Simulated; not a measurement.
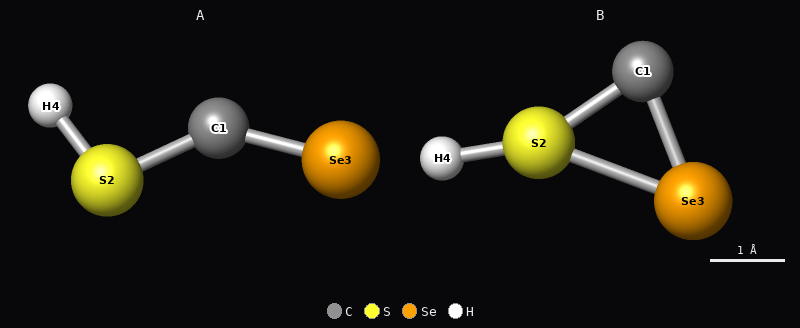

Two geometries of CHSSe (multiplicity 2), drawn at one scale. One is the start of a relaxation, the other its converged end. A ball-and-stick model, seen face on.

Method: UKS PBE-D4/def2-SVP. (force threshold 0.03 eV/Å; at most 250 steps)

Which of the two is the end point?

Structure A is the relaxed one. After 9 geometry steps the energy has fallen by 92.9 kcal/mol. Largest force component: 3.4 eV/Å at the start, 0.023 eV/Å at the end. Se3 moves most after the best rigid fit: 0.86 Å. Largest moves by element: Se 0.86 Å, C 0.85 Å, H 0.73 Å, S 0.68 Å. Near-neighbour distances that change, for instance: S2–Se3 2.244 → 3.183 Å, C1–Se3 1.889 → 1.737 Å, C1–S2 1.712 → 1.687 Å, S2–H4 1.360 → 1.374 Å. Bonds break, among them: S2–Se3 (2.24 → 3.18 Å). Among the angles between lasting bonds that change: S2–C1–Se3 76.9° → 136.7°, C1–S2–H4 152.7° → 98.1°. Among other motions, groups turn about C1–S2 by about 20°. The run took 19 s on 2 threads of Arm Neoverse V1, on a shared host.
